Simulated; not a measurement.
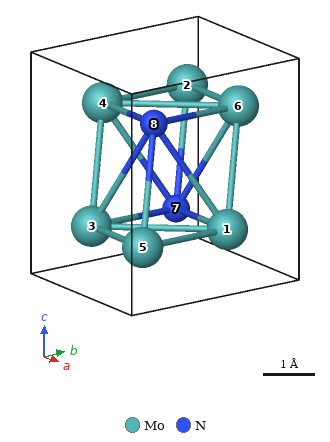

Figure 1. The structure (ball-and-stick view of the cell of the calculation, seen slightly off an axis; atoms are numbered from 1 in the order of the input). Near neighbours in the crystal (not all of them lie inside the picture): Mo has 8 Mo at 2.63 to 2.70 Å and 4 N at 2.67 to 2.71 Å; N has 12 Mo at 2.67 to 2.71 Å.

## Run report: Mo3N, single-point calculation

System: Mo3N (8 atoms in the cell).
Method: DFT, PBE, plane waves, PAW.

The structure was made by swapping elements on the sites of another compound; it need not be a known phase. The run did not end well. Figures and captions count atoms from 1; the log counts them from 0 in places.

Input:
```yaml
crystal:
  lattice:
    - [5.337267673, 0.0, 0.0]
    - [-2.6686338365, 4.6222093916, 0.0]
    - [0.0, 0.0, 4.4294677008]
  atoms:
    - { symbol: Mo, position: [0.8355322248, 0.6710644495, 0.25] }
    - { symbol: Mo, position: [0.1644677752, 0.8355322248, 0.75] }
    - { symbol: Mo, position: [0.3289355505, 0.1644677752, 0.25] }
    - { symbol: Mo, position: [0.1644677752, 0.3289355505, 0.75] }
    - { symbol: Mo, position: [0.8355322248, 0.1644677752, 0.25] }
    - { symbol: Mo, position: [0.6710644495, 0.8355322248, 0.75] }
    - { symbol: "N", position: [0.3333333333, 0.6666666667, 0.25] }
    - { symbol: "N", position: [0.6666666667, 0.3333333333, 0.75] }
  symmetry: { detect: false }
basis:
  ecutwfc: 420
kpoints:
  mp_grid: { grid: [12, 12, 8] }
hamiltonian:
  xc: pbe
scf:
  occupations: { method: gaussian, width: 0.1 }
  initial_density: { chi_scale: 0.0 }
output:
  forces: true
  eigenvalues: true
  stress: true
```

Run on 1 thread of Intel Xeon (Granite Rapids), 192 GiB of memory available, shared host.

Command:
```bash
dft run input.yaml --threads 1 --pin off --max-ram 2560MiB --backend cpu --events-out ev --progress --plain --runs-dir out
```

What the program printed:
```
Engine: dft, x86_64-unknown-linux-gnu
Pseudopotentials: kind: paw
Pseudopotential: Mo, paw, valence charge 14, recommended cutoff 420 eV (normal), Mo.paw
Pseudopotential: N, paw, valence charge 5, recommended cutoff 420 eV (normal), N.paw
Functional definition: PBE
  parameter kappa = 0.804
  parameter beta = 0.06672455060314922
  exchange = pbe_x(kappa = kappa, mu = beta*pi^2/3)
  correlation = pbe_c(beta = beta)
Crystal: 8 atoms, lattice volume = 109.275 Å³
Basis set: ecut = 420 eV, 2133 PW (Γ), exchange–correlation on 72×72×60 points (8 copies of the dense FFT grid, shifted against one another)
Bands: 57, of which v1, the nominal top of the filled ones, is band 47 counted from 1 (46 counted from 0)
Symmetry: 1 space group operations
k-points: 580 of 1152 (time reversal used)
Non-local potential: Mo, projectors of the file, l = 0: 3, l = 1: 2, l = 2: 2, l = 3: 1
Non-local potential: N, projectors of the file, l = 0: 2, l = 1: 2, l = 2: 1
PAW form: soft (Blöchl's): semilocal exchange-correlation on the pseudo side does not see the compensation charge
PAW one-centre angular grid: Mo, 590 points (default); XC on 64 Gauss nodes
PAW one-centre angular grid: N, 110 points (default); XC on 64 Gauss nodes
Initial density: superposition of atomic densities (chi_scale 0, normalization cell)
Initial wavefunctions: pseudopotential atomic-orbital guess
Functional: x = pbe(κ = 0.804, μ = 0.2195149727645171), c = pbe(β = 0.06672455060314922)
SCF iter   1: F=—  HF=-30501.066164 eV  |F-HF|=—  |Δ(HF+E_count)|=         —  Δρ=1.17e-1  dr2=1.98e1  ethr=3.10e-3  ⟨swp⟩=5.2  Hψ=110545  notcnv=0
preconditioner: auto → Kerker (q_TF=auto, 2.661 Å⁻¹)  [metal: Δε(μ)=0.009 eV  Ē_g=6.002 eV  σ=0.100 eV  W_gap=0.05  n_scr=26 (ndim 8)  ℏωp=24.1 eV  f_vac=0.000  D(μ)=4.67/eV (n_scr^D=44)]
SCF iter   2: F=—  HF=-30497.509135 eV  |F-HF|=—  |Δ(HF+E_count)|=    3.56e0  Δρ=5.84e-2  dr2=4.74e0  ethr=3.10e-3  ⟨swp⟩=3.1  Hψ=67705  notcnv=0  defer=1821
SCF iter   3: F=—  HF=-30496.363336 eV  |F-HF|=—  |Δ(HF+E_count)|=    1.15e0  Δρ=9.64e-3  dr2=7.13e-2  ethr=3.10e-3  ⟨swp⟩=3.4  Hψ=58404  notcnv=0  defer=1821
SCF iter   4: F=—  HF=-30496.358996 eV  |F-HF|=—  |Δ(HF+E_count)|=   4.34e-3  Δρ=1.53e-3  dr2=2.56e-3  ethr=7.59e-5  ⟨swp⟩=2.2  Hψ=47695  notcnv=0  defer=1619
```

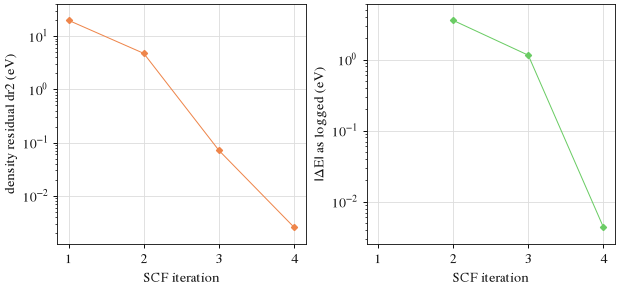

Figure 2. Convergence of the self-consistent field: density residual dr2 and size of the energy change against the SCF iteration. The run ended after 4 iterations.

```
Error: SIGTERM received: cancelled by the caller after 4 completed SCF iterations
```

Outcome:

| quantity | value |
| --- | --- |
| outcome | stopped at the time limit |
| space group (tolerance 0.01 Å) | P6₃/mmc (194) |
| wall time | 86 s |
| peak memory | 2.2 GiB |

Settings chosen away from the usual ones: scf.initial_density.chi_scale set to 0.0; crystal.symmetry set to {"detect": false}. The run was cut off by its time limit, so the output is incomplete.
